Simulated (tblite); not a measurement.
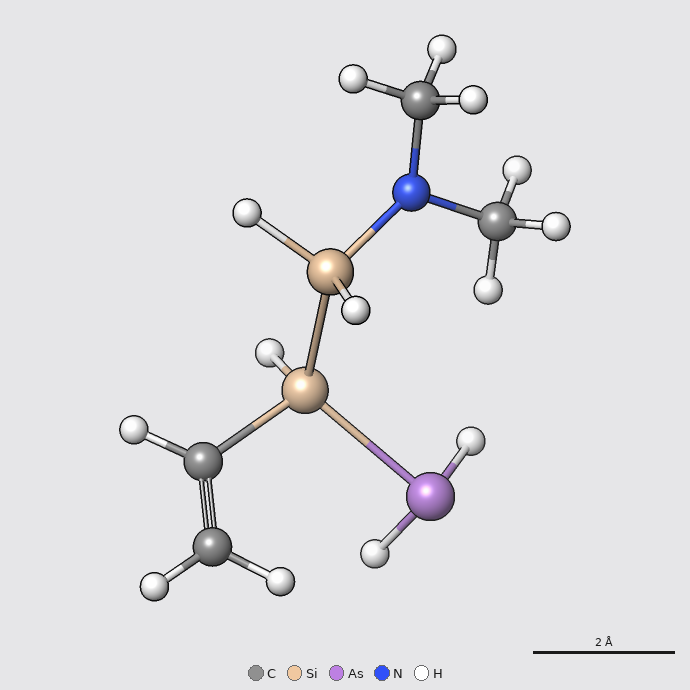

The picture shows a molecular structure as a ball-and-stick model. Double and triple bonds are drawn as two and three sticks.

The computed structure is the end point of a GFN2-xTB optimisation. A GFN2-xTB frequency run at this geometry shows a minimum.

### Count the atoms of each element.

C₄H₁₄AsNSi₂, 22 atoms: 4 carbon, 14 hydrogen, 1 arsenic, 1 nitrogen and 2 silicon.

### Give the symmetry (Schoenflies symbol).

C1.

### Describe its rings.

It has no ring.

Run time: the GFN2-xTB harmonic vibrations run behind this (22 atoms in its input) took 4.2 s of wall time on one thread of Intel Xeon at 2.5 GHz, with a peak memory of 0.18 GiB. The host was shared, so the time is rough.
